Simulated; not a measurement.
## C2H2Cl4: geometry relaxation

System: C2H2Cl4 (1,1,2,2-tetrachloroethane), SMILES ClC(Cl)C(Cl)Cl.
Method: B3LYP/6-31G*, RKS.

The geometry comes from this level: PBE0-D4/def2-TZVP. Figures and captions count atoms from 1; the log counts them from 0 in places.

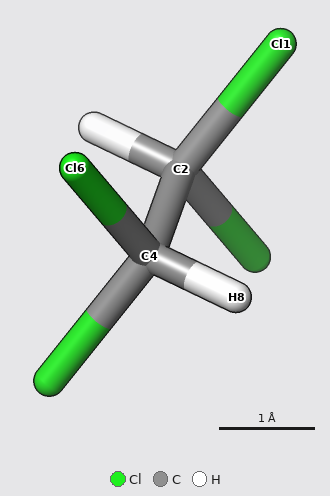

**Figure 1.** The starting structure (stick view, seen at a tilt; atoms are numbered from 1 in the order of the input).

### Results in brief

| quantity | value |
| --- | --- |
| outcome | converged |
| total energy | −1918.185996 hartree |
| basis functions | 110 |
| largest force | 0.002 eV/Å |
| SCF solution under orbital rotations | stable |
| HOMO | −8.34 eV |
| LUMO | −1.00 eV |
| dipole moment | 0.00 D |
| hardware | 1 thread of Arm Neoverse V1, 24 GiB of memory available, shared host |
| wall time | 52 s |
| peak memory | 0.28 GiB |

### Input file
```yaml
basis:
  gaussian:
    orbitals: "6-31G*"
crystal:
  periodic: [false, false, false]
  atoms:
    - {symbol: Cl, position_ang: [-0.169850, -2.078130, 0.534160]}
    - {symbol: C, position_ang: [0.547010, -0.512930, 0.141680]}
    - {symbol: Cl, position_ang: [1.610000, -0.675230, -1.258850]}
    - {symbol: C, position_ang: [-0.547010, 0.512930, -0.141670]}
    - {symbol: Cl, position_ang: [0.169870, 2.078120, -0.534170]}
    - {symbol: Cl, position_ang: [-1.609990, 0.675250, 1.258860]}
    - {symbol: H, position_ang: [1.152380, -0.198060, 0.988960]}
    - {symbol: H, position_ang: [-1.152390, 0.198070, -0.988950]}
relax:
  f_tol: 0.002
hamiltonian:
  xc: {name: B3LYP}
output: {orbitals: {seedname: orbitals}}
```

Run as:
```bash
dft run run.yaml --threads 1 --pin off --max-ram 3480MiB --events-out events.jsonl --progress --plain --runs-dir runs
```

### What the program printed
```
The last accepted step is kept in runs//last_step.txt (removed where the run ends without a failure and the disk answers)
Functional definition: B3LYP
  name "B3LYP"
  parameter a0 = 0.2
  parameter ax = 0.72
  parameter ac = 0.81
  exchange = (1 - a0 - ax)*slater_x + ax*b88_x + a0*exact_x
  correlation = (1 - ac)*vwn_rpa_c + ac*lyp_c
1162 factors; integrals over basis functions are off by at most 2.9e-4 eV
mean field evaluation 1: about -52195.7929 eV, gradient 1.6e1 eV
mean field evaluation 2: about -52195.9733 eV, gradient 1.4e1 eV
mean field evaluation 4: about -52196.4154 eV, gradient 5.4e-1 eV
mean field evaluation 8: about -52196.4468 eV, gradient 2.8e-2 eV
mean field -52196.44684493 eV, -1918.1840415286 hartree, gradient 2.1e-5 eV, S^2 0.000000; 0 other end points of the search recorded, 0 dependent functions left out
the calculation of the forces begins
reference -52196.44707427 eV, -1918.1840499570 hartree; 41, 41 occupied and 69, 69 virtual orbitals, 1162 factors
relax step   1: F+E_penalty+E_count = -52196.44684493 eV  Δ(F+E_penalty+E_count) = +0.000e0 eV  max|allowed force component| = 7.068e-1 eV/Å  Δτ_max = 0.0000 Å  (25 SCF iters, accepted)
these checks for a lower state are left out or cut short: starts, cluster_reference, orbital_swaps, neighbouring_geometries, increment
1162 factors; integrals over basis functions are off by at most 3.0e-4 eV
mean field evaluation 16: about -52196.4478 eV, gradient 1.6e0 eV
mean field -52196.48686123 eV, -1918.1855121007 hartree, gradient 1.0e-5 eV, S^2 0.000000; 0 other end points of the search recorded, 0 dependent functions left out
the calculation of the forces begins
reference -52196.48709204 eV, -1918.1855205826 hartree; 41, 41 occupied and 69, 69 virtual orbitals, 1162 factors
relax step   2: F+E_penalty+E_count = -52196.48686123 eV  Δ(F+E_penalty+E_count) = -4.002e-2 eV  max|allowed force component| = 3.503e-1 eV/Å  Δτ_max = 0.0275 Å  (28 SCF iters, accepted)
these checks for a lower state are left out or cut short: starts, cluster_reference, orbital_swaps, neighbouring_geometries, increment
1162 factors; integrals over basis functions are off by at most 3.0e-4 eV
mean field -52196.49896163 eV, -1918.1859567822 hartree, gradient 9.8e-6 eV, S^2 0.000000; 0 other end points of the search recorded, 0 dependent functions left out
the calculation of the forces begins
reference -52196.49919315 eV, -1918.1859652905 hartree; 41, 41 occupied and 69, 69 virtual orbitals, 1162 factors
relax step   3: F+E_penalty+E_count = -52196.49896163 eV  Δ(F+E_penalty+E_count) = -1.210e-2 eV  max|allowed force component| = 1.598e-1 eV/Å  Δτ_max = 0.0120 Å  (29 SCF iters, accepted)
these checks for a lower state are left out or cut short: starts, cluster_reference, orbital_swaps, neighbouring_geometries, increment
1162 factors; integrals over basis functions are off by at most 3.0e-4 eV
mean field evaluation 32: about -52196.4996 eV, gradient 7.8e-4 eV
mean field -52196.49962280 eV, -1918.1859810797 hartree, gradient 2.6e-5 eV, S^2 0.000000; 0 other end points of the search recorded, 0 dependent functions left out
the calculation of the forces begins
reference -52196.49985440 eV, -1918.1859895910 hartree; 41, 41 occupied and 69, 69 virtual orbitals, 1162 factors
relax step   4: F+E_penalty+E_count = -52196.49962280 eV  Δ(F+E_penalty+E_count) = -6.612e-4 eV  max|allowed force component| = 5.874e-2 eV/Å  Δτ_max = 0.0044 Å  (23 SCF iters, accepted)
these checks for a lower state are left out or cut short: starts, cluster_reference, orbital_swaps, neighbouring_geometries, increment
1162 factors; integrals over basis functions are off by at most 3.0e-4 eV
mean field -52196.49979113 eV, -1918.1859872658 hartree, gradient 1.5e-5 eV, S^2 0.000000; 0 other end points of the search recorded, 0 dependent functions left out
the calculation of the forces begins
reference -52196.50002273 eV, -1918.1859957769 hartree; 41, 41 occupied and 69, 69 virtual orbitals, 1162 factors
relax step   5: F+E_penalty+E_count = -52196.49979113 eV  Δ(F+E_penalty+E_count) = -1.683e-4 eV  max|allowed force component| = 1.944e-2 eV/Å  Δτ_max = 0.0021 Å  (23 SCF iters, accepted)
these checks for a lower state are left out or cut short: starts, cluster_reference, orbital_swaps, neighbouring_geometries, increment
1162 factors; integrals over basis functions are off by at most 3.0e-4 eV
mean field -52196.49980445 eV, -1918.1859877554 hartree, gradient 3.3e-5 eV, S^2 0.000000; 0 other end points of the search recorded, 0 dependent functions left out
the calculation of the forces begins
reference -52196.50003605 eV, -1918.1859962665 hartree; 41, 41 occupied and 69, 69 virtual orbitals, 1162 factors
relax step   6: F+E_penalty+E_count = -52196.49980445 eV  Δ(F+E_penalty+E_count) = -1.332e-5 eV  max|allowed force component| = 1.895e-3 eV/Å  Δτ_max = 0.0004 Å  (19 SCF iters, accepted)
```

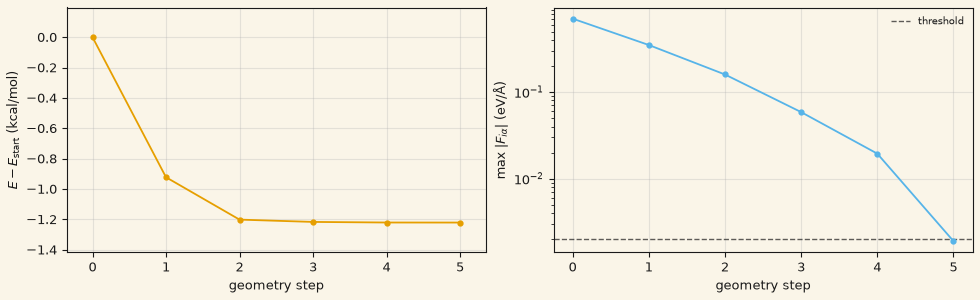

**Figure 2.** Progress of the relaxation, step by step (the first geometry is step 0 here and step 1 in the log).

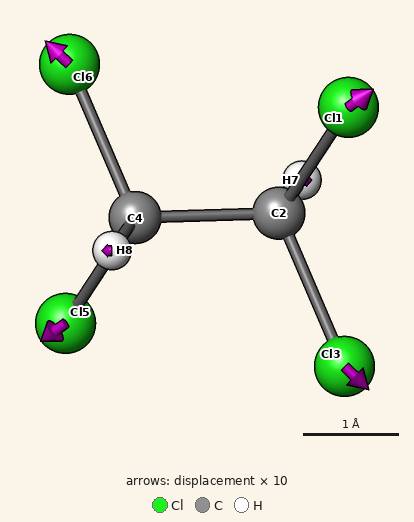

**Figure 3.** The starting structure with the displacements as pink arrows, magnified 10 times (ball-and-stick view, seen at a tilt). The two geometries are laid on each other by the best rigid fit. The energy falls by 1.22 kcal/mol in 5 geometry steps. The largest force component goes from 0.71 to 0.0019 eV/Å. The largest moves after the best rigid fit, 0.037 Å, are those of Cl1, Cl3, Cl5 and Cl6. Largest moves by element: Cl 0.037 Å, H 0.011 Å, C 0.007 Å. Among the contacts that change: C2–Cl3 1.766 → 1.797 Å, C2–C4 1.526 → 1.541 Å. (Atoms are counted from 1 in the order of the input.)

```
1162 factors; integrals over basis functions are off by at most 3.0e-4 eV
mean field -52196.49980445 eV, -1918.1859877554 hartree, gradient 3.3e-5 eV, S^2 0.000000; 1 other end points of the search recorded, 0 dependent functions left out
the calculation of the forces begins
reference -52196.50003605 eV, -1918.1859962665 hartree; 41, 41 occupied and 69, 69 virtual orbitals, 1162 factors
Total energy: -52196.50003605 eV, -1918.1859962665 hartree
Atom 0 at    -0.169819    -2.113071     0.545720 Å, force     0.000097    -0.000082     0.000137 eV/Å
Atom 1 at     0.552198    -0.517592     0.143145 Å, force     0.001224     0.000633     0.001718 eV/Å
Atom 2 at     1.639738    -0.686922    -1.277255 Å, force    -0.000067     0.000394     0.000209 eV/Å
Atom 3 at    -0.552172     0.517615    -0.143162 Å, force    -0.001235    -0.000643    -0.001707 eV/Å
Atom 4 at     0.169763     2.113167    -0.545620 Å, force     0.000093    -0.000378    -0.000234 eV/Å
Atom 5 at    -1.639737     0.686785     1.277230 Å, force    -0.000181     0.000022    -0.000055 eV/Å
Atom 6 at     1.160405    -0.206021     0.990635 Å, force    -0.001109    -0.000901    -0.001895 eV/Å
Atom 7 at    -1.160357     0.206060    -0.990674 Å, force     0.001177     0.000955     0.001826 eV/Å
Dipole moment:     0.000010     0.000008    -0.000010 e Å
```

### Trajectory as extended XYZ (Å, eV, eV/Å), 6 frames, from step=1 to step=6
```
8
Properties=species:S:1:pos:R:3:forces:R:3 step=1 energy=-52196.44684
Cl   -0.1699   -2.0781    0.5342   -0.2666  -0.7067   0.2102
C     0.5470   -0.5129    0.1417    0.1231   0.1994   0.2781
Cl    1.6100   -0.6752   -1.2589    0.5190  -0.0877  -0.5812
C    -0.5470    0.5129   -0.1417   -0.1231  -0.1993  -0.2783
Cl    0.1699    2.0781   -0.5342    0.2665   0.7068  -0.2102
Cl   -1.6100    0.6753    1.2589   -0.5190   0.0876   0.5813
H     1.1524   -0.1981    0.9890    0.0200   0.0420   0.0528
H    -1.1524    0.1981   -0.9889   -0.0200  -0.0420  -0.0527
8
Properties=species:S:1:pos:R:3:forces:R:3 step=2 energy=-52196.48686
Cl   -0.1631   -2.1037    0.5419   -0.1700  -0.2852   0.0671
C     0.5484   -0.5227    0.1354    0.1172   0.2989   0.3503
Cl    1.6328   -0.6882   -1.2674    0.1807  -0.0087  -0.2863
C    -0.5484    0.5227   -0.1354   -0.1172  -0.2988  -0.3503
Cl    0.1631    2.1037   -0.5418    0.1700   0.2851  -0.0671
Cl   -1.6328    0.6881    1.2674   -0.1808   0.0087   0.2863
H     1.1532   -0.2054    0.9840    0.0291  -0.0263   0.0083
H    -1.1532    0.2054   -0.9840   -0.0290   0.0263  -0.0083
8
Properties=species:S:1:pos:R:3:forces:R:3 step=3 energy=-52196.49896
Cl   -0.1712   -2.1112    0.5466   -0.0014  -0.0445  -0.0046
C     0.5534   -0.5207    0.1420   -0.0639   0.1598   0.0617
Cl    1.6390   -0.6844   -1.2769    0.0227  -0.0255  -0.0290
C    -0.5534    0.5207   -0.1420    0.0639  -0.1598  -0.0617
Cl    0.1712    2.1112   -0.5466    0.0014   0.0445   0.0046
Cl   -1.6390    0.6844    1.2769   -0.0227   0.0254   0.0289
H     1.1597   -0.2051    0.9907   -0.0049  -0.0282  -0.0269
H    -1.1597    0.2051   -0.9907    0.0049   0.0282   0.0269
8
Properties=species:S:1:pos:R:3:forces:R:3 step=4 energy=-52196.49962
Cl   -0.1685   -2.1140    0.5447   -0.0086  -0.0024   0.0092
C     0.5534   -0.5189    0.1433   -0.0478   0.0587  -0.0015
Cl    1.6399   -0.6887   -1.2770    0.0064   0.0095  -0.0058
C    -0.5534    0.5189   -0.1433    0.0478  -0.0587   0.0015
Cl    0.1685    2.1140   -0.5447    0.0086   0.0023  -0.0092
Cl   -1.6399    0.6887    1.2770   -0.0064  -0.0094   0.0059
H     1.1610   -0.2061    0.9912   -0.0063  -0.0074  -0.0120
H    -1.1610    0.2061   -0.9912    0.0063   0.0074   0.0120
8
Properties=species:S:1:pos:R:3:forces:R:3 step=5 energy=-52196.49979
Cl   -0.1700   -2.1130    0.5456    0.0006   0.0011   0.0001
C     0.5520   -0.5174    0.1430    0.0194  -0.0037   0.0164
Cl    1.6396   -0.6869   -1.2774   -0.0006   0.0006   0.0012
C    -0.5519    0.5174   -0.1431   -0.0194   0.0036  -0.0164
Cl    0.1699    2.1131   -0.5455   -0.0004  -0.0014  -0.0002
Cl   -1.6396    0.6868    1.2774    0.0005  -0.0003  -0.0012
H     1.1604   -0.2056    0.9909   -0.0082  -0.0065  -0.0132
H    -1.1603    0.2057   -0.9909    0.0082   0.0065   0.0132
8
Properties=species:S:1:pos:R:3:forces:R:3 step=6 energy=-52196.49980
Cl   -0.1698   -2.1131    0.5457    0.0001  -0.0001   0.0001
C     0.5522   -0.5176    0.1431    0.0012   0.0006   0.0017
Cl    1.6397   -0.6869   -1.2773   -0.0001   0.0004   0.0002
C    -0.5522    0.5176   -0.1432   -0.0012  -0.0006  -0.0017
Cl    0.1698    2.1132   -0.5456    0.0001  -0.0004  -0.0002
Cl   -1.6397    0.6868    1.2772   -0.0002   0.0000  -0.0001
H     1.1604   -0.2060    0.9906   -0.0011  -0.0009  -0.0019
H    -1.1604    0.2061   -0.9907    0.0012   0.0010   0.0018
```

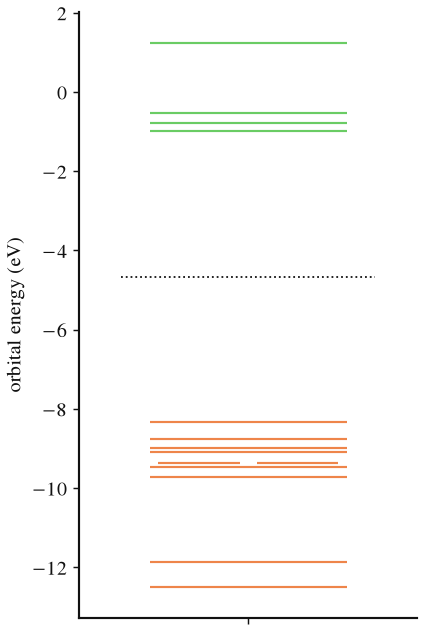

**Figure 4.** Orbital energies near the frontier; the dotted line parts filled from empty levels, and levels within 0.02 eV of each other stand side by side. Highest filled −8.34 eV, lowest empty −1.00 eV, 7.34 eV apart.

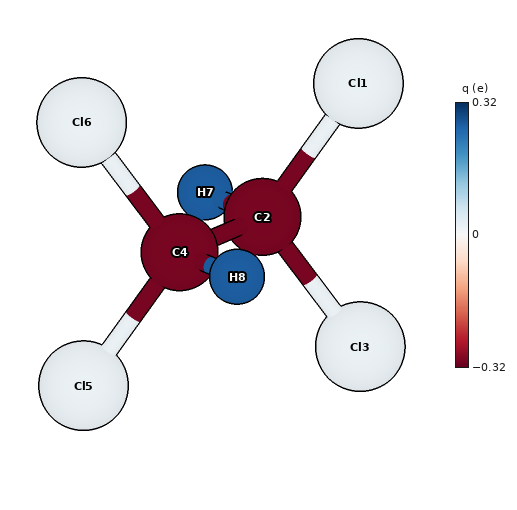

**Figure 5.** Mulliken charges, as the colour of each atom (ball-and-stick view, seen at a tilt; atoms are numbered from 1 in the order of the input). By element: Cl +0.02, C −0.30 and H +0.26 e.
